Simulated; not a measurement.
# Structure: 2H-MoS₂ bilayer, 2H (AA')

2H-MoS₂ bilayer, 2H (AA'); a = 3.152 Å in the plane. This is the relaxed structure, by PBE with D3(BJ) dispersion.

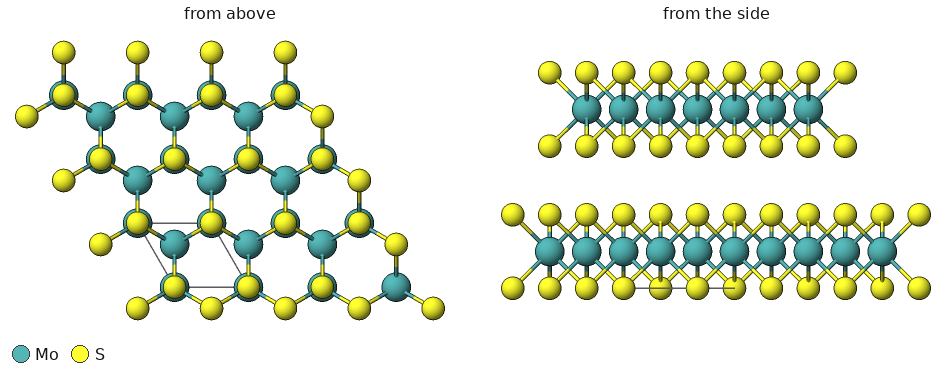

Two layers lie on one another. The gap between them, from the highest nuclei of one to the lowest of the next, measures 2.93 Å, and no bonds cross it. The closest atoms on its two sides are 3.45 Å apart. Around each Mo lie six S, at the corners of a trigonal prism, 2.40 Å away. Seen from above, the lower neighbours of Mo hide right under the upper ones, as in any trigonal prism that stands upright.

Measured cost: 17 s on 8 threads of Arm Neoverse V2, shared host (cell relaxation, PBE-D3(BJ), MoS2, 6 atoms, k-mesh 12×12×1, cutoff 420 eV).
